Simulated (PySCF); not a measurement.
C2H2BrCl2, doublet, SMILES `ClC(Cl)[CH]Br`.

Level of theory: PBE0/cc-pVDZ (PySCF), at a geometry from GFN2-xTB. No frequency check shows the geometry to be a minimum. GFN2-xTB doesn't know the spin state, so this open-shell geometry is rough.

Cartesian coordinates (Å):

```
Cl1      1.9200   -1.4512   -0.0056
C2       0.8737   -0.0053   -0.2959
Cl3      1.9132    1.4568   -0.0046
C4      -0.2589   -0.0079    0.5985
Br5     -1.9806   -0.0001   -0.0559
H6       0.6078   -0.0052   -1.3532
H7      -0.1431   -0.0073    1.6666
```

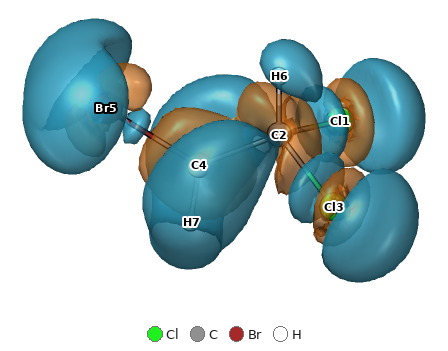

Fukui function f⁺ = ρ(N+1) − ρ(N) at fixed geometry, surfaces at ±0.015 e/Å³ (light blue positive, orange negative).

> Which atoms respond most to the addition of an electron?

f⁺ (Hirshfeld-condensed) is largest on Br5 (0.27), C4 (0.24) and Cl1 and Cl3 (0.17 each); the vertical electron affinity is 0.94 eV (to the singlet anion, which needn't be its lowest state; the anion's highest orbital has positive energy, so this value and f⁺ depend on the basis). Condensed values hint at sites of nucleophilic attack but needn't mark the atom that reacts. Shares this close don't rank the sites. Orbital relaxation makes it negative in places (0.20 e in all).

Run time: the PySCF run behind this (7 atoms in its input) took 92 s (wall time) on one thread of Intel Xeon at 2.5 GHz (Skylake/Cascade Lake). The host was shared with other jobs.
